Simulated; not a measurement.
# I(V) of Ti(0001) + 3 layers Ag(111) / 5.0 Å vacuum / Ti(0001)

Aim: the current through Ti(0001) + 3 layers Ag(111) / 5.0 Å vacuum / Ti(0001) against voltage, with the density solved under bias.

Method: plane-wave DFT, PBE, PAW files; density and current solved under bias between two reservoirs (Landauer), atoms on ideal sites; PAW set soft_1.

## Step 1: Set-up

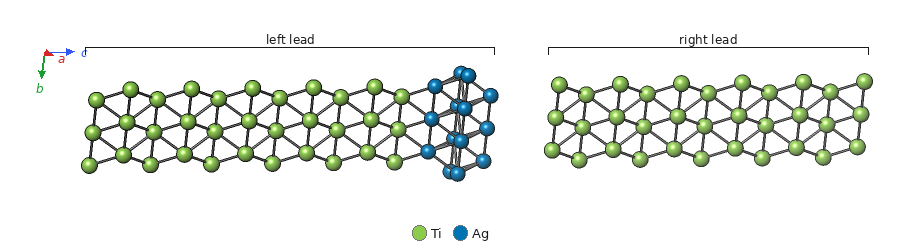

The cell as given, from the side, with the c axis across the page (titanium green, silver blue). 1×3×1 cells are drawn. Some periodic images of atoms are drawn too.

The cell holds 25 atoms: 22 Ti and 3 Ag. Cell: a = 2.950 Å, b = 2.950 Å, c = 72.690 Å, α = 90.0°, β = 90.0°, γ = 120.0°. It derives from Ti and Ag. Regions: left lead, 14 atoms (11 Ti and 3 Ag); right lead, 11 atoms (11 Ti). Vacuum lies along c.

## Step 2: Current against voltage

The density is solved on a 8×8 mesh with one point along the slab's normal, since vacuum closes the cell; the transmission takes a finer 16×16 mesh, because tunnelling weighs small parts of the zone. The current is taken at 300 K, and the energy step of 0.036 eV resolves that Fermi function; the density is filled with the wider smearing of 0.1 eV, which the coarser mesh needs. The outer part of each lead acts as a reservoir. Both signs of the bias are run because the two electrodes differ.

i

Input file input.yaml:

```yaml
crystal:
  lattice:
    - [2.95, 0.0, 0.0]
    - [-1.475, 2.5547749412, 0.0]
    - [0.0, 0.0, 72.689516532]
  atoms:
    - { symbol: Ti, position: [0.3333333333, 0.6666666667, 0.0962999939] }
    - { symbol: Ti, position: [0.6666666667, 0.3333333333, 0.1285329776] }
    - { symbol: Ti, position: [0.3333333333, 0.6666666667, 0.1607659613] }
    - { symbol: Ti, position: [0.6666666667, 0.3333333333, 0.192998945] }
    - { symbol: Ti, position: [0.3333333333, 0.6666666667, 0.2252319286] }
    - { symbol: Ti, position: [0.6666666667, 0.3333333333, 0.2574649123] }
    - { symbol: Ti, position: [0.3333333333, 0.6666666667, 0.289697896] }
    - { symbol: Ti, position: [0.6666666667, 0.3333333333, 0.3219308797] }
    - { symbol: Ti, position: [0.3333333333, 0.6666666667, 0.3541638633] }
    - { symbol: Ti, position: [0.6666666667, 0.3333333333, 0.386396847] }
    - { symbol: Ti, position: [0.3333333333, 0.6666666667, 0.4186298307] }
    - { symbol: Ag, position: [0.6666666667, 0.3333333333, 0.4503139499] }
    - { symbol: Ag, position: [0.0, 0.0, 0.4814492046] }
    - { symbol: Ag, position: [0.3333333333, 0.6666666667, 0.5125844594] }
    - { symbol: Ti, position: [0.6666666667, 0.3333333333, 0.5813701693] }
    - { symbol: Ti, position: [0.3333333333, 0.6666666667, 0.613603153] }
    - { symbol: Ti, position: [0.6666666667, 0.3333333333, 0.6458361367] }
    - { symbol: Ti, position: [0.3333333333, 0.6666666667, 0.6780691203] }
    - { symbol: Ti, position: [0.6666666667, 0.3333333333, 0.710302104] }
    - { symbol: Ti, position: [0.3333333333, 0.6666666667, 0.7425350877] }
    - { symbol: Ti, position: [0.6666666667, 0.3333333333, 0.7747680714] }
    - { symbol: Ti, position: [0.3333333333, 0.6666666667, 0.807001055] }
    - { symbol: Ti, position: [0.6666666667, 0.3333333333, 0.8392340387] }
    - { symbol: Ti, position: [0.3333333333, 0.6666666667, 0.8714670224] }
    - { symbol: Ti, position: [0.6666666667, 0.3333333333, 0.9037000061] }
kpoints:
  mp_grid: { grid: [8, 8, 1] }
hamiltonian:
  xc: pbe
  pseudopotentials: { kind: paw, paw: { folder: soft_1 } }
scf:
  occupations: { method: fermi_dirac, width: 0.1 }
  max_iter: 80
output:
  current_voltage:
    leads: [[4, 6], [18, 20]]
    bias: [0.5, -0.5, 1.0, -1.0]
    kmesh: [16, 16]
    de: 0.036
    electrode_ends: [13, 14]
  write_potential: true
  write_density: true
  volumetric_format: npy
  elf: true
```

The run is started by

```
$ dft run input.yaml --threads 4 --pin off --max-ram 15360MiB --backend cpu --events-out ev --progress --plain --runs-dir out
```

Numbers of over 12 decimals in the logs are rounded to 6 here.

The log of the run:

```text
Engine: dft, aarch64-unknown-linux-gnu
Pseudopotentials: kind: paw
Pseudopotential: Ti, paw, valence charge 12, recommended cutoff 420 eV (normal), soft_1/Ti.paw
Pseudopotential: Ag, paw, valence charge 19, recommended cutoff 420 eV (normal), soft_1/Ag.paw
Functional definition: PBE
  parameter kappa = 0.804
  parameter beta = 0.066725
  exchange = pbe_x(kappa = kappa, mu = beta*pi^2/3)
  correlation = pbe_c(beta = beta)
Crystal: 25 atoms, lattice volume = 547.831 Å³
Basis set: ecut = 420 eV, 10551 PW (Γ)
Bands: 193, of which v1, the nominal top of the filled ones, is band 161 counted from 1 (160 counted from 0)
Symmetry: 6 space group operations
Space group: P3m1 (ITA 156), of the structure as read, at distance tolerance 8.2e-5 Å
k-points: 10 of 64 (time reversal used)
Non-local potential: Ti, projectors of the file, l = 0: 3, l = 1: 2, l = 2: 3, l = 3: 1
Non-local potential: Ag, projectors of the file, l = 0: 3, l = 1: 2, l = 2: 2, l = 3: 1
PAW form: soft (Blöchl's): semilocal exchange-correlation on the pseudo side does not see the compensation charge
PAW one-centre angular grid: Ti, 590 points (default); XC on 64 Gauss nodes
PAW one-centre angular grid: Ag, 590 points (default); XC on 64 Gauss nodes
Initial wavefunctions: pseudopotential atomic-orbital guess
Functional: x = pbe(κ = 0.804, μ = 0.219515), c = pbe(β = 0.066725)
SCF iter   1: F=—  HF=-77782.900030 eV  |F-HF|=—  |Δ(HF+E_count)|=         —  Δρ=1.64e-1  dr2=8.85e3  ethr=3.10e-3  ⟨swp⟩=10.4  Hψ=8174  notcnv=0
preconditioner: auto → LDOS  [metal: Δε(μ)=0.008 eV  Ē_g=2.541 eV  σ=0.100 eV  W_gap=0.02  n_scr=110 (ndim 8)  ℏωp=17.5 eV  f_vac=0.165  D(μ)=47.39/eV (n_scr^D=516)  β→1.0]
SCF iter   2: F=—  HF=-77772.107874 eV  |F-HF|=—  |Δ(HF+E_count)|=    1.08e1  Δρ=7.11e-2  dr2=1.37e3  ethr=3.10e-3  ⟨swp⟩=7.4  Hψ=7629  notcnv=0
SCF iter   3: F=—  HF=-77763.204378 eV  |F-HF|=—  |Δ(HF+E_count)|=    8.90e0  Δρ=3.12e-2  dr2=6.07e1  ethr=3.10e-3  ⟨swp⟩=9.0  Hψ=7441  notcnv=0  defer=2
SCF iter   4: F=—  HF=-77762.193266 eV  |F-HF|=—  |Δ(HF+E_count)|=    1.01e0  Δρ=1.20e-2  dr2=4.30e1  ethr=3.10e-3  ⟨swp⟩=4.4  Hψ=4407  notcnv=0  defer=1
SCF iter   5: F=—  HF=-77761.688032 eV  |F-HF|=—  |Δ(HF+E_count)|=   5.05e-1  Δρ=7.63e-3  dr2=4.51e0  ethr=3.10e-3  ⟨swp⟩=3.1  Hψ=2963  notcnv=0  defer=3
SCF iter   6: F=—  HF=-77761.626669 eV  |F-HF|=—  |Δ(HF+E_count)|=   6.14e-2  Δρ=3.08e-3  dr2=5.45e-1  ethr=1.40e-3  ⟨swp⟩=2.5  Hψ=2521  notcnv=0  defer=1
SCF iter   7: F=—  HF=-77761.644848 eV  |F-HF|=—  |Δ(HF+E_count)|=   1.82e-2  Δρ=2.80e-3  dr2=1.69e0  ethr=1.70e-4  ⟨swp⟩=6.9  Hψ=4820  notcnv=0  defer=3  recentre
SCF iter   8: F=—  HF=-77761.629683 eV  |F-HF|=—  |Δ(HF+E_count)|=   1.52e-2  Δρ=1.21e-3  dr2=3.10e-1  ethr=1.70e-4  ⟨swp⟩=2.0  Hψ=2235  notcnv=0
SCF iter   9: F=—  HF=-77761.628346 eV  |F-HF|=—  |Δ(HF+E_count)|=   1.34e-3  Δρ=7.90e-4  dr2=1.31e-1  ethr=9.64e-5  ⟨swp⟩=1.4  Hψ=2047  notcnv=0
SCF iter  10: F=—  HF=-77761.627139 eV  |F-HF|=—  |Δ(HF+E_count)|=   1.21e-3  Δρ=2.40e-4  dr2=2.53e-3  ethr=4.07e-5  ⟨swp⟩=3.3  Hψ=2668  notcnv=0
SCF iter  11: F=—  HF=-77761.627032 eV  |F-HF|=—  |Δ(HF+E_count)|=   1.07e-4  Δρ=7.06e-5  dr2=2.86e-4  ethr=7.88e-7  ⟨swp⟩=4.8  Hψ=3531  notcnv=0
SCF iter  12: F=—  HF=-77761.627032 eV  |F-HF|=—  |Δ(HF+E_count)|=   6.24e-7  Δρ=3.59e-5  dr2=2.83e-5  ethr=8.90e-8  ⟨swp⟩=3.8  Hψ=3006  notcnv=0
SCF iter  13: F=—  HF=-77761.627775 eV  |F-HF|=—  |Δ(HF+E_count)|=   7.42e-4  Δρ=2.55e-5  dr2=7.45e-6  ethr=8.82e-9  ⟨swp⟩=4.1  Hψ=4552  notcnv=0
SCF iter  14: F=—  HF=-77761.627774 eV  |F-HF|=—  |Δ(HF+E_count)|=   4.93e-7  Δρ=5.83e-6  dr2=1.10e-6  ethr=2.32e-9  ⟨swp⟩=2.7  Hψ=3358  notcnv=0
SCF iter  15: F=—  HF=-77761.627774 eV  |F-HF|=—  |Δ(HF+E_count)|=   3.48e-8  Δρ=3.16e-6  dr2=3.99e-7  ethr=3.41e-10  ⟨swp⟩=4.4  Hψ=3439  notcnv=0
SCF iter  16: F=-77761.627775 eV  HF=-77761.627775 eV  |F-HF|=1.42e-8  |Δ(HF+E_count)|=   1.89e-7  Δρ=1.28e-6  dr2=2.08e-8  ethr=3.12e-11  ⟨swp⟩=26.6  Hψ=8213  notcnv=0
SCF 1 converged in 16 iterations: F = -77761.627775 eV  dr2 = 2.08e-8
  greatest PAW one-centre occupation: 1.002 electrons in one spin orbital (limit 2), on the Ag atom at site 11 (counted from 0), in its partial waves of l = 0
bias +0 V, iteration  1: dr2 4.41e-2 eV, mean Fermi level 10.0425 eV
bias +0 V, iteration  2: dr2 2.02e-3 eV, mean Fermi level 10.0447 eV
bias +0 V, iteration  3: dr2 5.94e-4 eV, mean Fermi level 10.0441 eV
bias +0 V, iteration  4: dr2 4.09e-5 eV, mean Fermi level 10.0444 eV
bias +0 V, iteration  5: dr2 1.76e-6 eV, mean Fermi level 10.0446 eV
bias +0 V, iteration  6: dr2 2.63e-7 eV, mean Fermi level 10.0446 eV
bias +0 V, iteration  7: dr2 3.44e-8 eV, mean Fermi level 10.0447 eV
bias +0.5 V, iteration  1: dr2 1.40e3 eV, mean Fermi level 10.0106 eV
bias +0.5 V, iteration  2: dr2 9.44e1 eV, mean Fermi level 10.0405 eV
bias +0.5 V, iteration  3: dr2 6.90e0 eV, mean Fermi level 10.0247 eV
bias +0.5 V, iteration  4: dr2 1.21e-1 eV, mean Fermi level 10.0273 eV
bias +0.5 V, iteration  5: dr2 6.20e-3 eV, mean Fermi level 10.0278 eV
bias +0.5 V, iteration  6: dr2 8.18e-4 eV, mean Fermi level 10.0278 eV
bias +0.5 V, iteration  7: dr2 3.42e-4 eV, mean Fermi level 10.0275 eV
bias +0.5 V, iteration  8: dr2 1.59e-5 eV, mean Fermi level 10.0275 eV
bias +0.5 V, iteration  9: dr2 1.93e-6 eV, mean Fermi level 10.0275 eV
bias +0.5 V, iteration 10: dr2 3.83e-7 eV, mean Fermi level 10.0274 eV
bias +0.5 V, iteration 11: dr2 5.93e-8 eV, mean Fermi level 10.0274 eV
bias -0.5 V, iteration  1: dr2 2.42e0 eV, mean Fermi level 10.0613 eV
bias -0.5 V, iteration  2: dr2 1.18e0 eV, mean Fermi level 10.0633 eV
bias -0.5 V, iteration  3: dr2 3.89e-1 eV, mean Fermi level 10.0609 eV
bias -0.5 V, iteration  4: dr2 1.09e0 eV, mean Fermi level 10.0604 eV
bias -0.5 V, iteration  5: dr2 5.04e-1 eV, mean Fermi level 10.0603 eV
bias -0.5 V, iteration  6: dr2 2.64e-3 eV, mean Fermi level 10.0580 eV
bias -0.5 V, iteration  7: dr2 3.40e-3 eV, mean Fermi level 10.0582 eV
bias -0.5 V, iteration  8: dr2 5.01e-2 eV, mean Fermi level 10.0582 eV
bias -0.5 V, iteration  9: dr2 6.57e-3 eV, mean Fermi level 10.0573 eV
bias -0.5 V, iteration 10: dr2 3.38e-4 eV, mean Fermi level 10.0575 eV
bias -0.5 V, iteration 11: dr2 1.46e-5 eV, mean Fermi level 10.0576 eV
bias -0.5 V, iteration 12: dr2 3.70e-6 eV, mean Fermi level 10.0576 eV
bias -0.5 V, iteration 13: dr2 7.43e-6 eV, mean Fermi level 10.0576 eV
bias -0.5 V, iteration 14: dr2 4.02e-8 eV, mean Fermi level 10.0576 eV
bias +1 V, iteration  1: dr2 1.80e1 eV, mean Fermi level 10.0119 eV
bias +1 V, iteration  2: dr2 4.03e0 eV, mean Fermi level 10.0156 eV
bias +1 V, iteration  3: dr2 2.12e0 eV, mean Fermi level 10.0145 eV
bias +1 V, iteration  4: dr2 3.28e-1 eV, mean Fermi level 10.0144 eV
bias +1 V, iteration  5: dr2 1.18e-2 eV, mean Fermi level 10.0127 eV
bias +1 V, iteration  6: dr2 1.73e-2 eV, mean Fermi level 10.0118 eV
bias +1 V, iteration  7: dr2 1.03e-3 eV, mean Fermi level 10.0117 eV
bias +1 V, iteration  8: dr2 3.34e-4 eV, mean Fermi level 10.0119 eV
bias +1 V, iteration  9: dr2 3.58e-5 eV, mean Fermi level 10.0118 eV
bias +1 V, iteration 10: dr2 7.88e-6 eV, mean Fermi level 10.0118 eV
bias +1 V, iteration 11: dr2 3.92e-7 eV, mean Fermi level 10.0118 eV
bias +1 V, iteration 12: dr2 1.31e-7 eV, mean Fermi level 10.0118 eV
bias +1 V, iteration 13: dr2 4.45e-9 eV, mean Fermi level 10.0118 eV
bias -1 V, iteration  1: dr2 4.02e0 eV, mean Fermi level 10.0789 eV
bias -1 V, iteration  2: dr2 1.43e0 eV, mean Fermi level 10.0839 eV
bias -1 V, iteration  3: dr2 5.49e-2 eV, mean Fermi level 10.0860 eV
bias -1 V, iteration  4: dr2 3.66e-2 eV, mean Fermi level 10.0883 eV
bias -1 V, iteration  5: dr2 2.50e-3 eV, mean Fermi level 10.0878 eV
bias -1 V, iteration  6: dr2 3.38e-4 eV, mean Fermi level 10.0880 eV
bias -1 V, iteration  7: dr2 4.54e-5 eV, mean Fermi level 10.0882 eV
bias -1 V, iteration  8: dr2 1.45e-5 eV, mean Fermi level 10.0882 eV
bias -1 V, iteration  9: dr2 4.55e-6 eV, mean Fermi level 10.0882 eV
bias -1 V, iteration 10: dr2 6.99e-7 eV, mean Fermi level 10.0882 eV
bias -1 V, iteration 11: dr2 3.34e-7 eV, mean Fermi level 10.0882 eV
bias -1 V, iteration 12: dr2 2.16e-8 eV, mean Fermi level 10.0882 eV
transmission: 120 of 1200 steps passed
transmission: 240 of 1200 steps passed
[...]
transmission: 1200 of 1200 steps passed
WARN: The output density's exchange-correlation potential varies sharply where the density is thin. Do not read a vacuum level from v_tot or v_xc, or from such a field of the output density. On a cell that repeats whose density bears no net charge and no dipole along the vacuum's axis use v_es (v_loc + v_h of the components); under efield.dipole_correction with no amplitude use v_es + v_field, which holds any externa [...]
SCF converged after 16 iterations
Free energy (F): -77761.627775 eV
Harris-Foulkes:  -77761.627775 eV  (|F-HF|=1.42e-8)
Internal energy: -77760.557757 eV  (E = F + TS)
E sigma→0 (E₀):  -77761.092766 eV
Entropy (-TS):   -1.070017 eV (-42.801 meV/atom)
Fermi energy:    10.044383 eV
--- Per-component energies (eV) ---
  E_band       = -5459.434200
  E_kinetic    = 7573.232155
  E_local      = -494052.805860  (includes V_loc(G=0)·N_el)
  E_nonlocal   = 1424.621588
  E_hartree    = 244355.743161
  E_xc         = -3024.918008
  E_vxc        = -3793.345315  (∫ρ·V_xc dr)
  E_paw        = -34791.733653  (= ΣΔE_a)
  E_vpaw       = -5322.611367  (= ΣTr[D̂ρ^β])
  E_aug_tail   = -0.000640  (compensation charges beyond the density's cutoff)
  E_ewald      = 200755.303499
  E_smearing   = -1.070017  (= −TS)
  E_closure    = -0.000000  (closes the sum)
  Σ components = -77761.627775   (vs F -77761.627775, Δ=0.00e0)
--- Band table (eV; the first three rows and the last of 10) ---
  k-point 0: bands = [... 157 lower, 10.6820, 10.6938, 10.6938, 10.6947, 10.6947, 10.6953, 10.6990, 10.6990, ... 28 higher]
  k-point 1: bands = [... 157 lower, 10.3307, 10.3308, 10.3836, 10.3937, 10.4225, 10.4358, 10.4523, 10.4613, ... 28 higher]
  k-point 2: bands = [... 157 lower, 9.7862, 9.7891, 9.9258, 10.0056, 10.0057, 10.0285, 10.3177, 10.3342, ... 28 higher]
  k-point 9: bands = [... 157 lower, 9.7425, 9.7487, 9.8053, 9.8139, 9.9434, 9.9461, 9.9851, 10.0075, ... 28 higher]
--- Current–voltage curve ---
  leads      : [4, 6] from 7.00 to 30.43 and [18, 20] from 42.26 to 65.69 Å, reservoirs outside 21.91 and 50.78
  electrodes : end at 37.26 and 42.26 Å
  density    : 469 bands, filled at a thermal energy of 1.000e-1 eV; current at 300 K
  bias (V)   current (A)   every other point   every other energy   edges, levels   drop (V)   electrons moved   misfit (meV)   iterations
        +0      0.0000e0            0.0000e0             0.0000e0        0.0000e0     +0.000            0.00e0           44.2   7
      +0.5     5.5288e-7           5.2381e-7            5.5666e-7       6.7050e-9     +0.471           9.18e-3           50.5   11
      -0.5    -6.4363e-7          -8.6256e-7           -6.3950e-7       1.7140e-8     -0.450          -1.50e-3           56.5   14
        +1     2.7123e-6           2.3219e-6            2.7123e-6       6.4432e-8     +0.952           1.76e-2           55.5   13
        -1    -3.7650e-6          -3.5351e-6           -3.7484e-6       6.5648e-8     -0.920          -7.60e-3           47.1   12
  At 0 V the conductance is 2.9572e-6 S, 3.9239e13 S/m².
```

The job ended after 29 min (4 threads of Arm Neoverse V1, shared host; peak memory 6.3 GiB).

Numbers from this step:

```
free energy                               : -77761.6278 eV
energy at zero smearing                   : -77761.0928 eV
Fermi energy                              : 10.04 eV
conductance at 0 V                        : 3.92e13 S/m²
conductance at 0 V per cell               : 0.03817 G₀
current at 0.5 V                          : 5.53e-7 A
voltage drop at 0.5 V                     : 0.4706 V
current at -0.5 V                         : -6.44e-7 A
voltage drop at -0.5 V                    : -0.4504 V
current at 1 V                            : 2.71e-6 A
voltage drop at 1 V                       : 0.9518 V
current at -1 V                           : -3.76e-6 A
voltage drop at -1 V                      : -0.9199 V
cell area                                 : 7.537 Å²
I/V at the lowest positive bias, per cell : 0.01427 G₀
```

Cell area 7.537 Å². The current through one cell, I by bias:

| bias (V) | current through one cell, I (μA) |
| --- | --- |
| -1.000 | -3.76 |
| -0.500 | -0.644 |
| 0.000 | 0 |
| 0.500 | 0.553 |
| 1.000 | 2.71 |

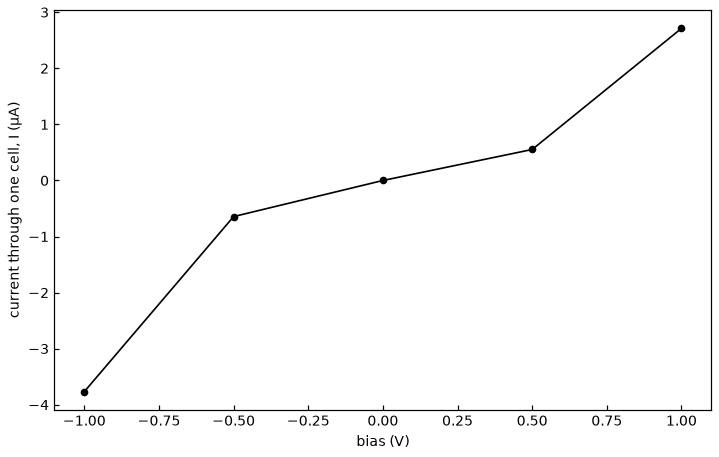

Current through one cell, I, plotted against bias.

Curves for up to five of the biases; the window between the two Fermi levels is ±V/2. The transmission per spin, zone mean by energy, zero at the mean Fermi level; read off at these points:

| energy (eV) | 0 V | 0.5 V | -0.5 V | 1 V | -1 V |
| --- | --- | --- | --- | --- | --- |
| -0.60 | - | - | - | 3.0e-6 | 0.00164 |
| -0.47 | - | 0.0841 | 0.0111 | 3.4e-5 | 0.00132 |
| -0.40 | - | 0.0646 | 0.00890 | 1.2e-4 | 5.0e-4 |
| -0.25 | 0.0458 | 0.0346 | 0.0236 | 0.0251 | 0.0576 |
| -0.20 | 0.0484 | 0.0193 | 0.0108 | 0.0733 | 0.0667 |
| -0.14 | 0.0613 | 0.0213 | 0.0153 | 0.114 | 0.0699 |
| -0.11 | 0.0542 | 0.0130 | 0.0167 | 0.145 | 0.0739 |
| 0.00 | 0.0380 | 0.00269 | 0.00908 | 0.0654 | 0.0852 |
| 0.04 | 0.0378 | 0.0231 | 0.0109 | 0.0481 | 0.0849 |
| 0.11 | 0.0260 | 0.0168 | 0.0139 | 0.0312 | 0.0829 |
| 0.20 | 0.0339 | 0.0116 | 0.0172 | 0.0183 | 0.0535 |
| 0.40 | - | 0.00870 | 0.00891 | 0.00951 | 0.0308 |
| 0.50 | - | 0.0139 | 0.0478 | 0.00806 | 0.0305 |
| 0.60 | - | - | - | 0.0119 | 0.0174 |

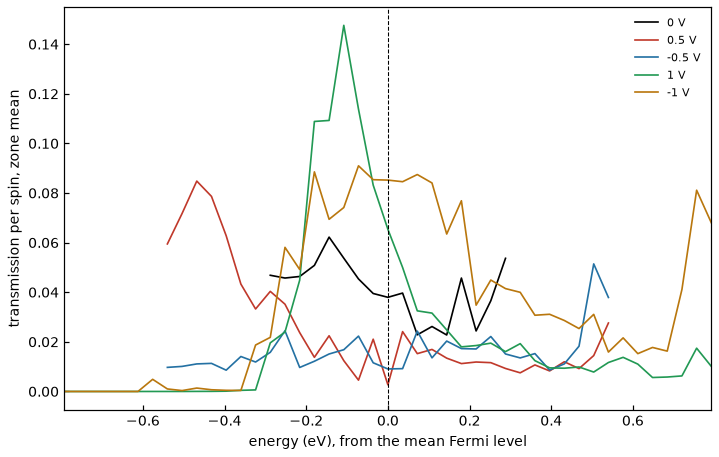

Transmission per spin, zone mean, plotted against energy.

The open channels of the leads at 0 V, zone mean by energy, zero at the Fermi level:

| energy (eV) | channels left | channels right |
| --- | --- | --- |
| -0.288 | 0.492 | 0.492 |
| -0.252 | 0.492 | 0.445 |
| -0.216 | 0.539 | 0.516 |
| -0.180 | 0.492 | 0.492 |
| -0.144 | 0.586 | 0.633 |
| -0.108 | 0.586 | 0.586 |
| -0.072 | 0.539 | 0.539 |
| -0.036 | 0.656 | 0.656 |
| 0.000 | 0.664 | 0.664 |
| 0.036 | 0.664 | 0.688 |
| 0.072 | 0.734 | 0.734 |
| 0.108 | 0.777 | 0.777 |
| 0.144 | 0.781 | 0.781 |
| 0.180 | 0.875 | 0.875 |
| 0.216 | 0.805 | 0.805 |
| 0.252 | 0.922 | 1.06 |
| 0.288 | 1.23 | 1.18 |

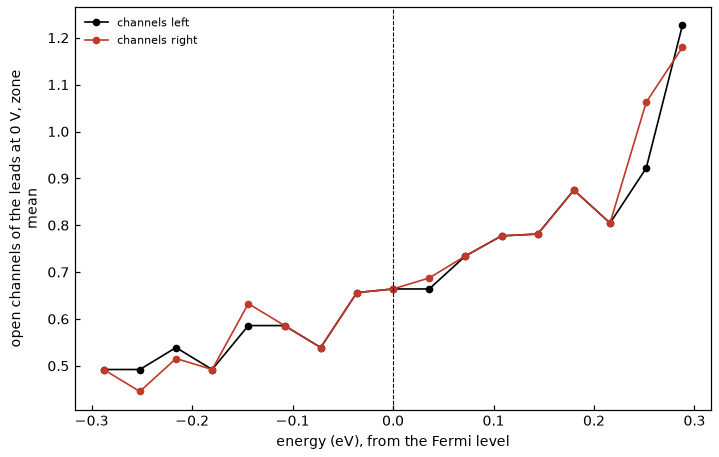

Open channels of the leads at 0 V, zone mean, plotted against energy.

(Part 1 of 2 ends here.)

[Logs are printed without paths, hosts, clocks, repeated set-up lines and the standing remarks that a program may print on its own settings, such as how far it seeks lower states.]

[Hosts, paths, dates, database ids (printed as entryN), source tags and the programs' standing remarks are cut or masked in the printed files.]
